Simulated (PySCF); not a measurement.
# C5H6Cl2Si (SMILES ClC(Cl)C1=CC=C[SiH2]1): what the fields show

```xyz
14

Cl    2.6435    0.6484   -1.4949
C     2.0285   -0.2231   -0.0596
Cl    2.7208    0.5445    1.3993
C     0.5608   -0.1568   -0.0196
C    -0.2319   -1.2384   -0.0449
C    -1.6613   -0.9789   -0.0011
C    -2.0305    0.3065    0.0584
Si   -0.5023    1.4151    0.0695
H     2.4290   -1.2391   -0.1067
H     0.1338   -2.2548   -0.0945
H    -2.3495   -1.8118   -0.0191
H    -3.0642    0.6050    0.0938
H    -0.3655    2.2429   -1.1253
H    -0.3119    2.1399    1.3224
```

Geometry: GFN2-xTB, NEB image 0 of 0 to 8.

All numbers below come from PySCF 2.14.0, PBE0/pcSseg-1, SCF density, gas phase, non-relativistic.

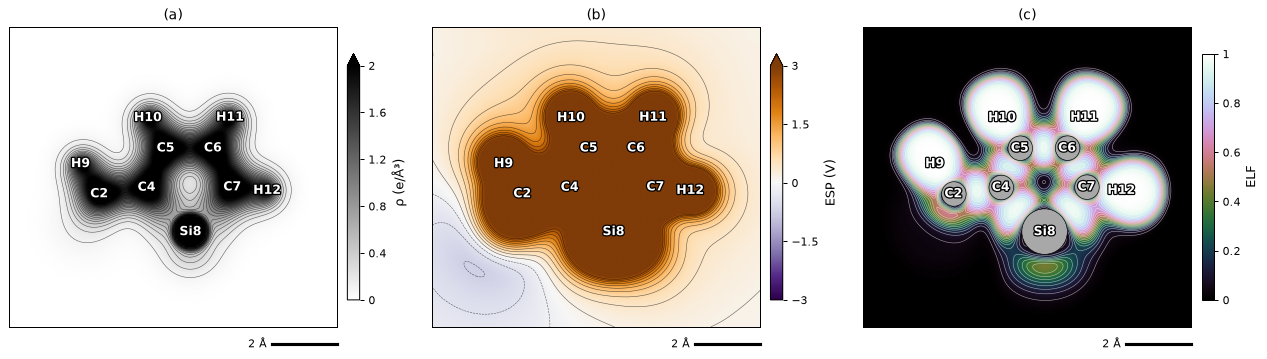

Figure 1. (a) electron density; (b) molecular electrostatic potential; (c) ELF on the plane of atoms C6, C5 and H10. Grey discs cover the atomic cores in the ELF map.

### Describe what can be read from this map.

- The section cuts through C, Si and H sites.
- C–C (1.34 Å): ρ is about 2.2 e/Å³ halfway; the ELF peaks at about 0.90 between the atoms; a multiple bond.
- C–Si (1.89 Å): ρ at the midpoint is about 0.92 e/Å³; the ELF peaks at about 0.95 between the atoms; a covalent bond.
- C–H (1.08 Å): ρ is about 2 e/Å³ halfway; the ELF climbs to about 1 towards the hydrogen, as it does in any bond to H; a covalent bond by its length.
- C–C (1.45 Å): ρ is about 1.9 e/Å³ halfway; the ELF peaks at about 0.95 between the atoms (localised, covalent bonding).
- In this plane, outside the dense part of the molecule, the potential is most negative (−0.7 V) near Cl3, which lies off the plane.

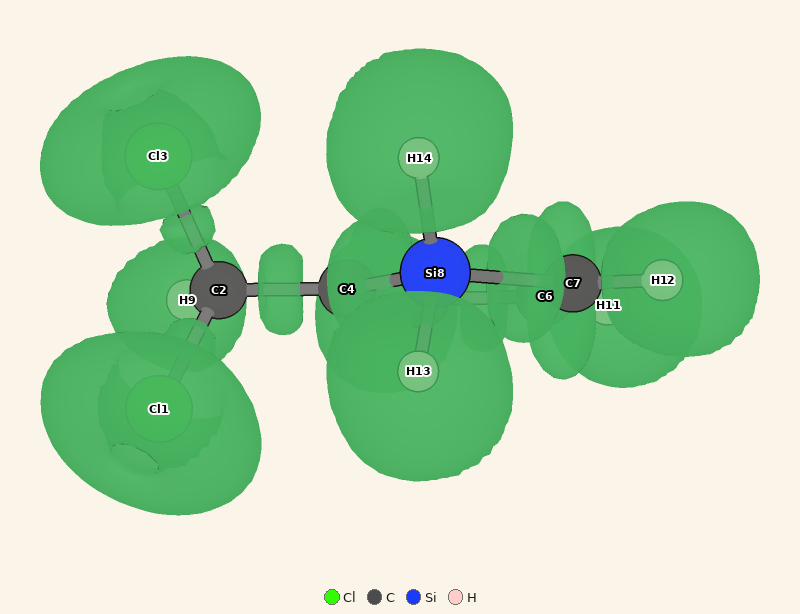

Figure 2. Isosurface of the ELF at 0.8 (green), seen from one side. Core shells and regions of very low density are left out.

### What do the ELF domains correspond to?

At this value the surface marks out four regions between bonded C–C atoms (shared pairs), two regions between bonded C–Cl atoms (shared pairs), two regions between bonded C–Si atoms (shared pairs), six regions around hydrogen nuclei and two rings or bowls of non-bonding electrons around Cl.


 C–Cl (1.79 Å): the ELF peaks at about 0.90 between the atoms; localised, covalent bonding.

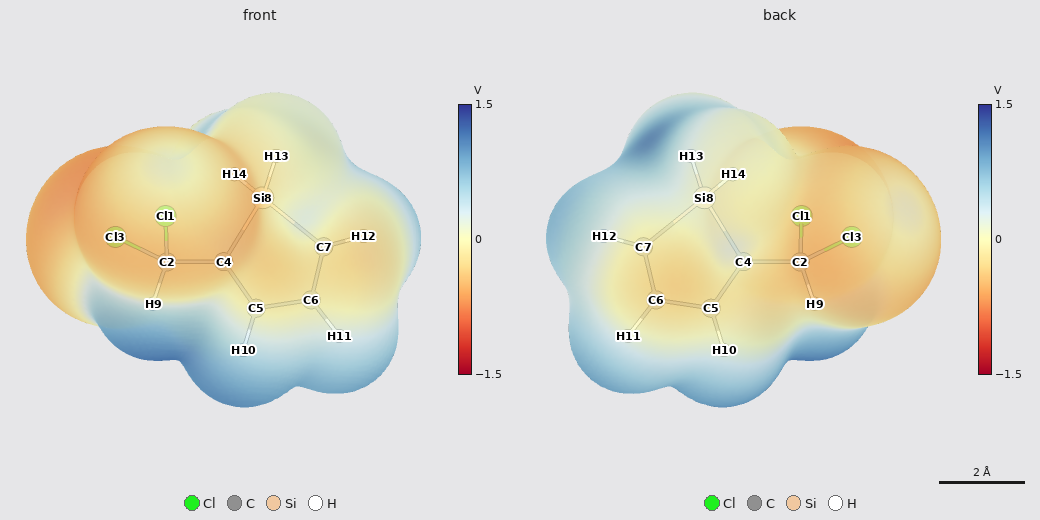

Figure 3. The molecular electrostatic potential painted on the density surface at 0.001 e/bohr³, seen from the front and from behind; the colour scale runs from red (negative) to blue (positive).

### Where is the surface potential most negative and most positive?

The most negative region (about −0.7 V) lies over Cl1 and Cl3, the most positive (about +1.1 V) over Si8, H9 and H10.

### What dipole moment does the calculation give?

Its dipole moment is 2.50 D.

Cost: the PBE0/pcSseg-1 NMR shielding run behind this (14 atoms in its input) took 94 s of wall time on one thread (processor not recorded).
